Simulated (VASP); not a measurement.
**Run report: Ni, geometry relaxation (part 1 of 3)**

System: Ni (Fm-3m, 1 atom in the cell).
Method: Kohn-Sham DFT of a periodic cell, PBE, VASP PAW PBE potentials, recommended, spin-polarised (VASP 6.6.1).

The structure was built on a prototype by a generator; it need not be a known phase.

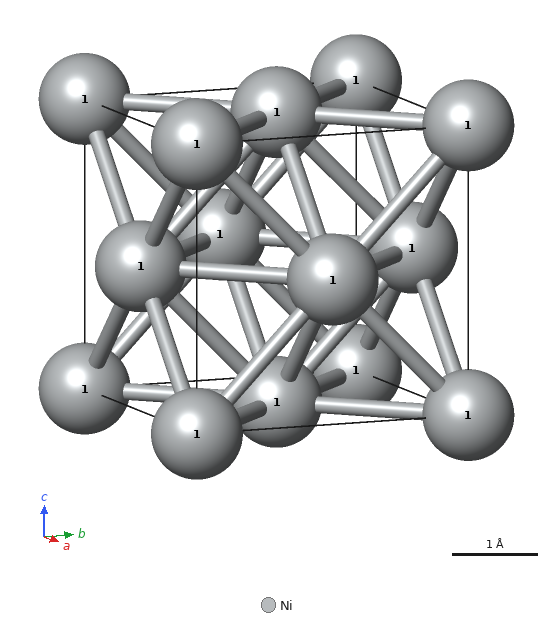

*The starting structure (ball-and-stick view of the cell 4 times as large as that of the calculation, set on its symmetry axes, seen slightly off an axis; atoms are numbered from 1 in the order of the input).*

INCAR
```
ALGO     = Normal         # electronic algorithm
EDIFF    = 1E-6           # SCF threshold, eV
EDIFFG   = -0.005         # ionic threshold
ENCUT    = 230            # plane-wave cutoff, eV
GGA      = PE             # functional
IBRION   = 2              # ionic algorithm
ISIF     = 3              # what is computed and relaxed
ISMEAR   = 1              # smearing method
ISPIN    = 2              # spin polarisation
LASPH    = T              # aspherical terms in the spheres
LCHARG   = F              # write CHGCAR
LMAXMIX  = 4              # l up to which the mixer works
LORBIT   = 11             # projections on sites
LREAL    = F              # projectors in reciprocal space
LWAVE    = F              # write WAVECAR
MAGMOM   = 0.7            # initial moments
NELM     = 120            # most SCF steps
NSW      = 40             # ionic steps
PREC     = Accurate       # precision mode
SIGMA    = 0.1            # smearing width, eV
```

KPOINTS
```
k-points
0
Gamma
  20 20 20
```

POSCAR
```
Ni
1.0
    0.0000000000      1.7350000000      1.7350000000
    1.7350000000      0.0000000000      1.7350000000
    1.7350000000      1.7350000000      0.0000000000
Ni
1
Direct
    0.0000000000      0.0000000000      0.0000000000
```

Run on 1 thread of AMD EPYC (Zen 5), 176 GiB of memory available, shared host.

Launched with:
```bash
cat potpaw_PBE.64/Ni/POTCAR > POTCAR
mpirun -np 1 vasp_std > vasp.out
```

OSZICAR
```
N       E                     dE             d eps       ncg     rms          rms(c)
DAV:   1     0.824327304162E+01    0.82433E+01   -0.30235E+03  9987   0.704E+02
DAV:   2    -0.637506498184E+01   -0.14618E+02   -0.13958E+02  9346   0.107E+02
DAV:   3    -0.648199628407E+01   -0.10693E+00   -0.10684E+00 10420   0.107E+01
DAV:   4    -0.648237280282E+01   -0.37652E-03   -0.37651E-03 10084   0.597E-01
DAV:   5    -0.648237680496E+01   -0.40021E-05   -0.40029E-05 10127   0.517E-02    0.105E+01
DAV:   6    -0.562828685651E+01    0.85409E+00   -0.16531E+01  9600   0.530E+01    0.464E+00
DAV:   7    -0.536430336153E+01    0.26398E+00   -0.22407E+00  9630   0.183E+01    0.178E+00
DAV:   8    -0.535131899043E+01    0.12984E-01   -0.17431E-02 11673   0.127E+00    0.826E-01
DAV:   9    -0.534953483432E+01    0.17842E-02   -0.11134E-03 10651   0.266E-01    0.251E-01
DAV:  10    -0.534922643804E+01    0.30840E-03   -0.17219E-04 11910   0.990E-02    0.762E-02
DAV:  11    -0.534918524602E+01    0.41192E-04   -0.59838E-05 11320   0.662E-02    0.217E-02
DAV:  12    -0.534918872221E+01   -0.34762E-05   -0.63994E-07  5368   0.843E-03    0.500E-03
DAV:  13    -0.534918834439E+01    0.37782E-06   -0.37896E-07  4693   0.539E-03
   1 F= -.53491883E+01 E0= -.53492104E+01  d E =-.534919E+01  mag=     0.6140
       N       E                     dE             d eps       ncg     rms          rms(c)
DAV:   1    -0.157474129637E+02   -0.10398E+02   -0.17828E+02  9719   0.190E+02    0.351E+01
DAV:   2    -0.578358677503E+01    0.99638E+01   -0.77661E+01  9520   0.157E+02    0.735E+00
DAV:   3    -0.491606787671E+01    0.86752E+00   -0.42916E+00  9612   0.333E+01    0.470E+00
DAV:   4    -0.472304463931E+01    0.19302E+00   -0.13000E-01 11892   0.318E+00    0.248E+00
DAV:   5    -0.467028989085E+01    0.52755E-01   -0.99335E-02 11520   0.289E+00    0.124E+00
DAV:   6    -0.467190220116E+01   -0.16123E-02   -0.37245E-03 10270   0.971E-01    0.378E-01
DAV:   7    -0.467206857881E+01   -0.16638E-03   -0.13898E-03 11403   0.483E-01    0.117E-01
DAV:   8    -0.467212895371E+01   -0.60375E-04   -0.72030E-05  9352   0.139E-01    0.562E-02
DAV:   9    -0.467211252287E+01    0.16431E-04   -0.59001E-06  9867   0.257E-02    0.110E-02
DAV:  10    -0.467211489101E+01   -0.23681E-05   -0.39598E-07  4736   0.102E-02    0.408E-03
DAV:  11    -0.467211354633E+01    0.13447E-05   -0.54108E-08  4669   0.311E-03    0.214E-03
DAV:  12    -0.467211405250E+01   -0.50617E-06   -0.24584E-08  4667   0.164E-03
   2 F= -.46721141E+01 E0= -.46720762E+01  d E =0.677074E+00  mag=     0.5137
       N       E                     dE             d eps       ncg     rms          rms(c)
DAV:   1    -0.130217586403E+02   -0.83496E+01   -0.13669E+02  9460   0.196E+02    0.223E+01
DAV:   2    -0.676618004524E+01    0.62556E+01   -0.84216E+01  9606   0.964E+01    0.836E+00
DAV:   3    -0.554812320547E+01    0.12181E+01   -0.84159E+00  9614   0.421E+01    0.576E+00
DAV:   4    -0.544359640888E+01    0.10453E+00   -0.78589E-02 10361   0.232E+00    0.338E+00
DAV:   5    -0.539560106362E+01    0.47995E-01   -0.21554E-01 11808   0.472E+00    0.982E-01
DAV:   6    -0.540359960177E+01   -0.79985E-02   -0.44457E-03  9315   0.920E-01    0.506E-01
DAV:   7    -0.540427874213E+01   -0.67914E-03   -0.54295E-03  9675   0.877E-01    0.251E-01
DAV:   8    -0.540443906988E+01   -0.16033E-03   -0.59997E-05  9405   0.930E-02    0.163E-01
DAV:   9    -0.540461220364E+01   -0.17313E-03   -0.22035E-04  9712   0.157E-01    0.205E-02
DAV:  10    -0.540461912640E+01   -0.69228E-05   -0.15348E-05  9421   0.490E-02    0.142E-02
DAV:  11    -0.540462201953E+01   -0.28931E-05   -0.75226E-06  7461   0.324E-02    0.376E-03
DAV:  12    -0.540461996711E+01    0.20524E-05   -0.23553E-07  4713   0.684E-03    0.135E-03
DAV:  13    -0.540462008776E+01   -0.12065E-06   -0.35999E-08  4629   0.259E-03
   3 F= -.54046201E+01 E0= -.54047146E+01  d E =-.554317E-01  mag=     0.6113
       N       E                     dE             d eps       ncg     rms          rms(c)
DAV:   1    -0.540733191179E+01   -0.27119E-02   -0.41841E-02  9537   0.298E+00    0.414E-01
DAV:   2    -0.540531951837E+01    0.20124E-02   -0.30463E-02  9575   0.224E+00    0.163E-01
DAV:   3    -0.540487163326E+01    0.44789E-03   -0.34589E-03  9568   0.797E-01    0.636E-02
DAV:   4    -0.540485826022E+01    0.13373E-04   -0.30524E-05 10303   0.429E-02    0.352E-02
DAV:   5    -0.540487625745E+01   -0.17997E-04   -0.12477E-05 11998   0.270E-02    0.555E-03
DAV:   6    -0.540487919087E+01   -0.29334E-05   -0.21323E-07  4652   0.367E-03    0.313E-03
DAV:   7    -0.540487899385E+01    0.19702E-06   -0.85853E-08  4623   0.437E-03
   4 F= -.54048790E+01 E0= -.54049787E+01  d E =-.556906E-01  mag=     0.6111
       N       E                     dE             d eps       ncg     rms          rms(c)
DAV:   1    -0.540509837426E+01   -0.21918E-03   -0.40153E-03  9549   0.925E-01    0.127E-01
DAV:   2    -0.540488534642E+01    0.21303E-03   -0.28942E-03  9576   0.690E-01    0.497E-02
DAV:   3    -0.540485188906E+01    0.33457E-04   -0.32434E-04  9563   0.245E-01    0.199E-02
DAV:   4    -0.540485774827E+01   -0.58592E-05   -0.29550E-06  8825   0.132E-02    0.109E-02
DAV:   5    -0.540486464780E+01   -0.68995E-05   -0.12097E-06  4693   0.854E-03    0.177E-03
DAV:   6    -0.540486528569E+01   -0.63789E-06   -0.57754E-08  4636   0.214E-03
   5 F= -.54048653E+01 E0= -.54049669E+01  d E =-.556769E-01  mag=     0.6111
       N       E                     dE             d eps       ncg     rms          rms(c)
DAV:   1    -0.540702584658E+01   -0.21612E-02   -0.38578E-02  9526   0.287E+00    0.394E-01
DAV:   2    -0.540535124741E+01    0.16746E-02   -0.27894E-02  9574   0.213E+00    0.154E-01
DAV:   3    -0.540487024132E+01    0.48101E-03   -0.31368E-03  9573   0.759E-01    0.622E-02
DAV:   4    -0.540479319515E+01    0.77046E-04   -0.29165E-05 10233   0.408E-02    0.335E-02
DAV:   5    -0.540476456327E+01    0.28632E-04   -0.12230E-05 11735   0.267E-02    0.547E-03
DAV:   6    -0.540476331294E+01    0.12503E-05   -0.70457E-08  4623   0.244E-03    0.293E-03
DAV:   7    -0.540476344621E+01   -0.13327E-06   -0.53224E-08  4613   0.347E-03
   6 F= -.54047634E+01 E0= -.54048600E+01  d E =0.101839E-03  mag=     0.6112
       N       E                     dE             d eps       ncg     rms          rms(c)
DAV:   1    -0.540611443109E+01   -0.13511E-02   -0.21106E-02  9529   0.212E+00    0.293E-01
DAV:   2    -0.540507966819E+01    0.10348E-02   -0.15314E-02  9574   0.159E+00    0.115E-01
DAV:   3    -0.540486389603E+01    0.21577E-03   -0.17298E-03  9571   0.564E-01    0.453E-02
DAV:   4    -0.540486396820E+01   -0.72168E-07   -0.15541E-05 10260   0.304E-02    0.249E-02
DAV:   5    -0.540487806574E+01   -0.14098E-04   -0.63465E-06  9271   0.193E-02    0.396E-03
DAV:   6    -0.540487989996E+01   -0.18342E-05   -0.12853E-07  4614   0.295E-03    0.216E-03
DAV:   7    -0.540487980029E+01    0.99676E-07   -0.37679E-08  4612   0.275E-03
   7 F= -.54048798E+01 E0= -.54049799E+01  d E =-.145146E-04  mag=     0.6111
```

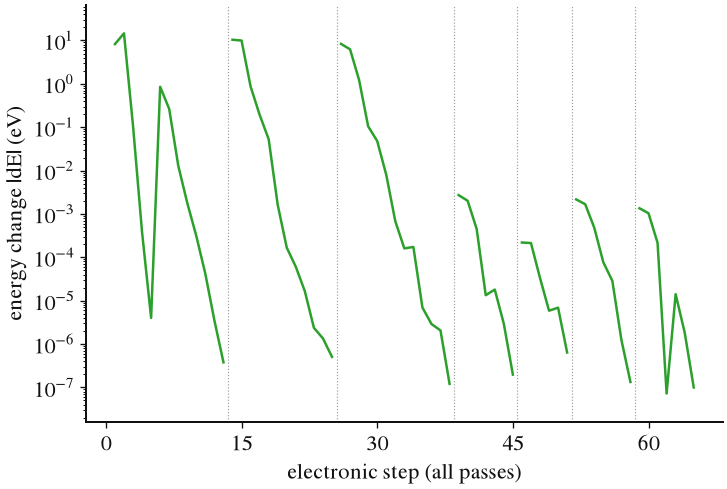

*Convergence of the self-consistent field: energy change |dE| against the electronic step. Each stretch between dotted lines is the SCF of one geometry step of a relaxation.*

The 7 ionic steps take 6 to 13 electronic steps each. The density is held fixed in the first few steps, and dE rises again when its update begins.

Parts of OUTCAR
```
EDIFF = 1E-6
   EDIFFG = -0.005
   ENCUT = 230
   GGA = PE
   IBRION = 2
   ISIF = 3
   ISMEAR = 1
   ISPIN = 2
   LASPH = T
   LORBIT = 11
   LREAL = F
   NELM = 120
   NSW = 40
   PREC = Accurate

 ion  position               nearest neighbor table
   1  0.000  0.000  0.000-

  LATTYP: Found a face centered cubic cell.
 ALAT       =     3.4700000000

  Lattice vectors:

 A1 = (   0.0000000000,   1.7350000000,   1.7350000000)
 A2 = (   1.7350000000,   0.0000000000,   1.7350000000)
 A3 = (   1.7350000000,   1.7350000000,   0.0000000000)

Analysis of symmetry for initial positions (statically):
=====================================================================
 Subroutine PRICEL returns:
 Original cell was already a primitive cell.

 Routine SETGRP: Setting up the symmetry group for a
 face centered cubic supercell.

 Subroutine GETGRP returns: Found 48 space group operations
 (whereof 48 operations were pure point group operations)
 out of a pool of 48 trial point group operations.

The static configuration has the point symmetry O_h .

Analysis of symmetry for dynamics (positions and initial velocities):
=====================================================================
 Subroutine PRICEL returns:
 Original cell was already a primitive cell.

 Routine SETGRP: Setting up the symmetry group for a
 face centered cubic supercell.

 Subroutine GETGRP returns: Found 48 space group operations
 (whereof 48 operations were pure point group operations)
 out of a pool of 48 trial point group operations.

The dynamic configuration has the point symmetry O_h .

Analysis of structural, dynamic, and magnetic symmetry:
=====================================================================
 Subroutine PRICEL returns:
 Original cell was already a primitive cell.

 Routine SETGRP: Setting up the symmetry group for a
 face centered cubic supercell.

 Subroutine GETGRP returns: Found 48 space group operations
 (whereof 48 operations were pure point group operations)
 out of a pool of 48 trial point group operations.

The overall configuration has the point symmetry O_h .

 Subroutine INISYM returns: Found 48 space group operations
 (whereof 48 operations are pure point group operations),
 and found     1 'primitive' translations

----------------------------------------------------------------------------------------

                                     Primitive cell

  volume of cell :      10.4455

  direct lattice vectors                    reciprocal lattice vectors
     0.000000000  1.735000000  1.735000000    -0.288184438  0.288184438  0.288184438
     1.735000000  0.000000000  1.735000000     0.288184438 -0.288184438  0.288184438
     1.735000000  1.735000000  0.000000000     0.288184438  0.288184438 -0.288184438

  length of vectors
     2.453660531  2.453660531  2.453660531     0.499150089  0.499150089  0.499150089

  position of ions in fractional coordinates (direct lattice)
     0.000000000  0.000000000  0.000000000

  ion indices of the primitive-cell ions
   primitive index   ion index
                 1           1

----------------------------------------------------------------------------------------

 KPOINTS: k-points

Automatic generation of k-mesh.
 Grid dimensions read from file:
 generate k-points for:   20   20   20

 Generating k-lattice:

  Cartesian coordinates                     Fractional coordinates (reciprocal lattice)
    -0.014409222  0.014409222  0.014409222     0.050000000  0.000000000  0.000000000
     0.014409222 -0.014409222  0.014409222     0.000000000  0.050000000  0.000000000
     0.014409222  0.014409222 -0.014409222     0.000000000  0.000000000  0.050000000

  Length of vectors
     0.024957504  0.024957504  0.024957504

  Shift w.r.t. Gamma in fractional coordinates (k-lattice)
     0.000000000  0.000000000  0.000000000

 Subroutine IBZKPT returns following result:
 ===========================================

 Found    256 irreducible k-points:

 Following reciprocal coordinates:
            Coordinates               Weight
  0.000000  0.000000  0.000000      1.000000
  0.050000  0.000000  0.000000      8.000000
  0.100000  0.000000  0.000000      8.000000
  0.150000  0.000000  0.000000      8.000000
  0.200000  0.000000  0.000000      8.000000
  0.250000  0.000000  0.000000      8.000000
  0.300000  0.000000  0.000000      8.000000
  0.350000  0.000000  0.000000      8.000000
  0.400000  0.000000  0.000000      8.000000
  0.450000  0.000000  0.000000      8.000000
  0.500000  0.000000  0.000000      4.000000
  0.050000  0.050000  0.000000      6.000000
  0.100000  0.050000  0.000000     24.000000
  0.150000  0.050000  0.000000     24.000000
  0.200000  0.050000  0.000000     24.000000
  0.250000  0.050000  0.000000     24.000000
  0.300000  0.050000  0.000000     24.000000
  0.350000  0.050000  0.000000     24.000000
  0.400000  0.050000  0.000000     24.000000
  0.450000  0.050000  0.000000     24.000000
  0.500000  0.050000  0.000000     24.000000
 -0.450000  0.050000  0.000000     24.000000
 -0.400000  0.050000  0.000000     24.000000
 -0.350000  0.050000  0.000000     24.000000
 [... further k-points ...]
```

Cost: the PBE cell relaxation behind this needed 42 s on one MPI rank of AMD EPYC 9R45 (Zen 5). The machine was shared, so the time is rough.
